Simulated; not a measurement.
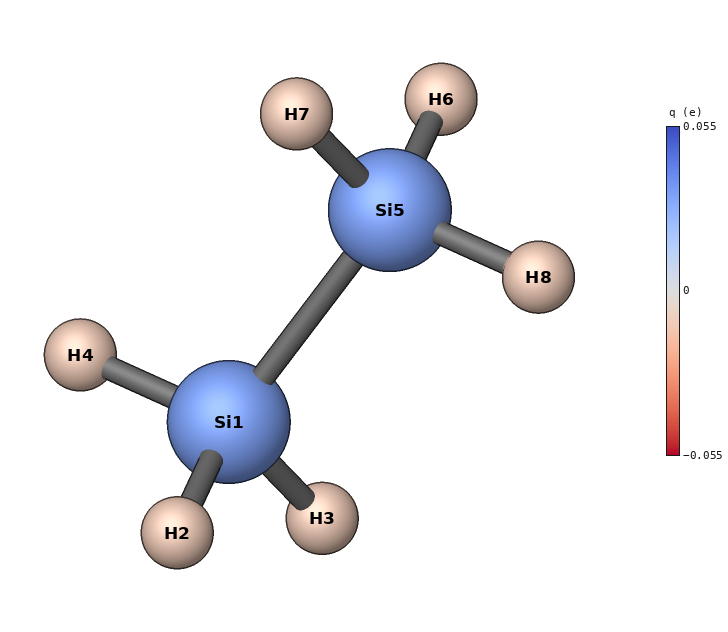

Atoms are coloured by their Mulliken charges. The computed structure is the end point of a PBE0-D4/def2-TZVP optimisation. Method: RKS PBE0-D4/def2-TZVP.

Give the Mulliken charges atom by atom.

| atom | value (e) |
| --- | --- |
| Si1 | 0.03 |
| H2 | −0.01 |
| H3 | −0.01 |
| H4 | −0.01 |
| Si5 | 0.03 |
| H6 | −0.01 |
| H7 | −0.01 |
| H8 | −0.01 |

Mulliken values depend strongly on the basis set and can even reverse the polarity of a bond.

Time and hardware: the PBE0-D4/def2-TZVP vibrational analysis behind this (8 atoms in its input) needed 97 s on 4 threads (processor not recorded). The program was a development build.
